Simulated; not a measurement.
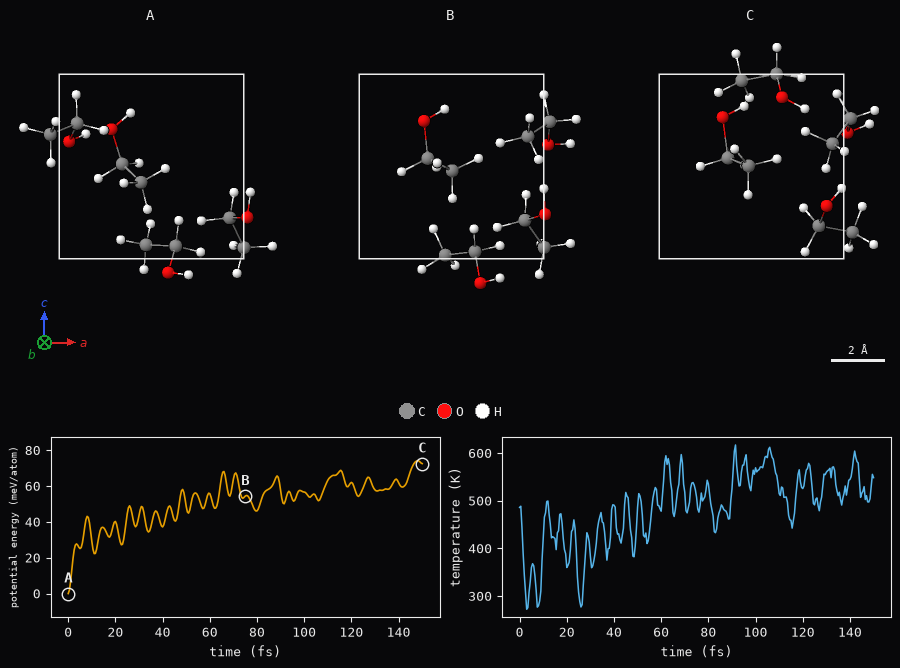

Molecular dynamics of a periodic cell with 4 CH3CH2OH at 0.876 g/cm³, 150 fs long. Frames (A at 0 fs, B at 75 fs, C at 150 fs) and the history of the run. The picture is a ball-and-stick view of the simulation cell, seen along the b axis. Atoms that leave the cell re-enter on the other side.

All numbers below come from DFT PBE-D3(BJ), scalar-relativistic, plane waves, PAW. Settings: plane-wave cutoff 420 eV; k-point mesh 1 × 1 × 1; Fermi-Dirac smearing 0.05 eV; low-accuracy preset; Langevin thermostat (NVT); set temperature 500 K; time step 0.5 fs; friction 0.02 per fs.

Q: What do the frames and curves show?

A: Over the second half the temperature averages 531 K (spread ±41 K). The potential energy still changes at the end, so equilibrium isn't shown. The potential energy in the second half lies on average 59.3 meV per atom above the first frame. Root-mean-square distances from the starting positions over the second half, with the common drift of all atoms taken out: H 0.93 Å, C 0.70 Å, O 0.65 Å. The heavy atoms stay within a fraction of a molecule's size of their starting places; so short a run doesn't tell a liquid from a solid.

Limits of the set-up: the program's low-accuracy preset was used; the periodic images lie only 7.0 Å apart, so the values are limited by the cell's size.

Timing: the PBE-D3(BJ) dynamics run behind this (36 atoms in its input) took 7.8 min of wall time on one thread of Arm Neoverse V2, with a peak memory of 0.38 GiB. Command: `dft run input.yaml --threads 1 --pin off --max-ram 3072MiB --backend cpu --events-out ev --progress --plain --runs-dir out`. The host was shared, and the program was a development build.
